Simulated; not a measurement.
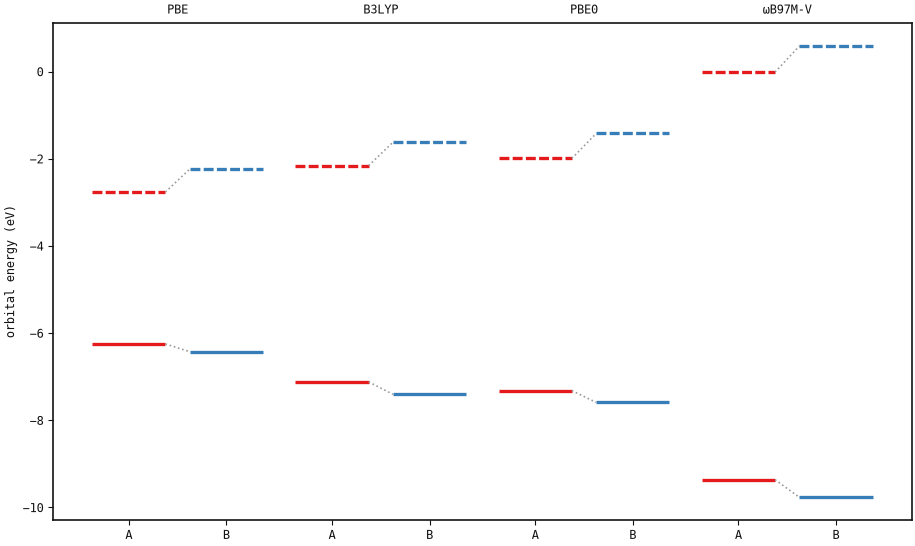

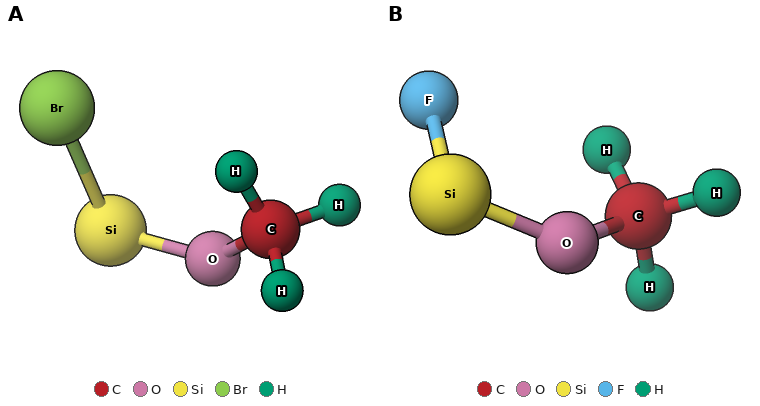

One change: A, CH₃BrOSi (SMILES CO[Si]Br), becomes B, CH₃FOSi (SMILES CO[Si]F). Br on Si is replaced by F. HOMO (solid) and LUMO (dashed) computed in def2-TZVPP at PBE0-D4/def2-TZVP geometries, both minima by their frequencies, gas phase. Empty levels above zero depend strongly on the basis.

What does the change do to HOMO and LUMO?

PBE: the HOMO falls by 0.18 eV, the LUMO rises by 0.53 eV, and the separation goes from 3.49 to 4.19 eV. B3LYP: the HOMO falls by 0.29 eV, the LUMO rises by 0.54 eV, and the separation goes from 4.96 to 5.79 eV. PBE0: the HOMO falls by 0.27 eV, the LUMO rises by 0.57 eV, and the separation goes from 5.32 to 6.17 eV. ωB97M-V: the HOMO falls by 0.40 eV, the LUMO rises by 0.60 eV, and the separation goes from 9.35 to 10.35 eV.

Do the functionals agree on the effect?

They agree on the direction for both levels; the HOMO shift lies between −0.40 and −0.18 eV and the LUMO shift between 0.53 and 0.60 eV, while the separations themselves differ by up to 6.2 eV between functionals.

Note: one conformer of each flexible molecule.
